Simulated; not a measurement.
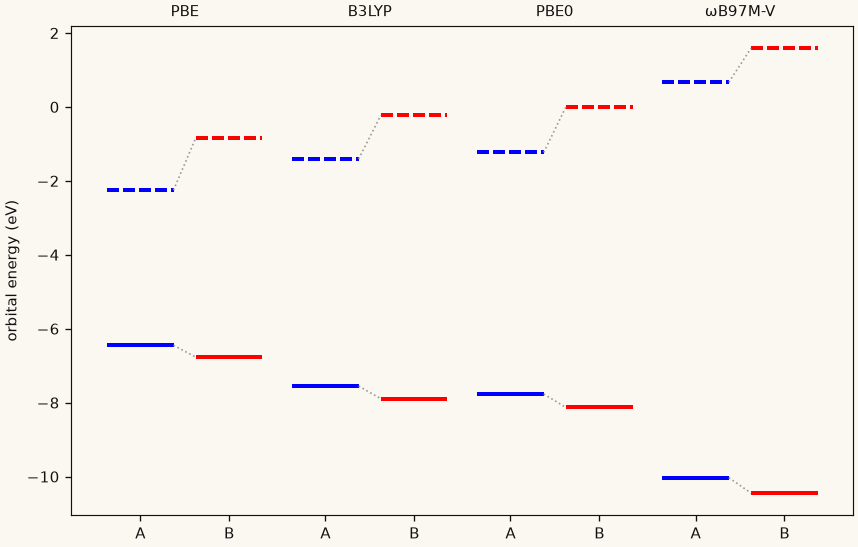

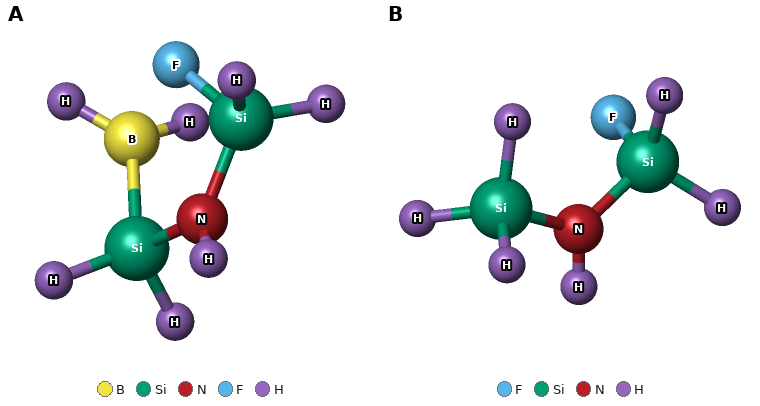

One change: A, BSi₂NH₇F (SMILES B[SiH2]N[SiH2]F), becomes B, Si₂NH₆F (SMILES F[SiH2]N[SiH3]). BH₂ on Si is replaced by H. HOMO (solid) and LUMO (dashed) computed in def2-TZVPP at PBE0-D4/def2-TZVP geometries, both minima by their frequencies, gas phase. Empty levels above zero depend strongly on the basis.

> What does the change do to HOMO and LUMO?

PBE: the HOMO falls by 0.32 eV, the LUMO rises by 1.41 eV, and the separation goes from 4.20 to 5.93 eV. B3LYP: the HOMO falls by 0.34 eV, the LUMO rises by 1.18 eV, and the separation goes from 6.14 to 7.67 eV. PBE0: the HOMO falls by 0.36 eV, the LUMO rises by 1.23 eV, and the separation goes from 6.54 to 8.13 eV. ωB97M-V: the HOMO falls by 0.42 eV, the LUMO rises by 0.92 eV, and the separation goes from 10.70 to 12.04 eV.

> Do the functionals agree on the effect?

They agree on the direction for both levels; the HOMO shift lies between −0.42 and −0.32 eV and the LUMO shift between 0.92 and 1.41 eV, while the separations themselves differ by up to 6.5 eV between functionals.

Known limits of this run: one conformer of each flexible molecule.
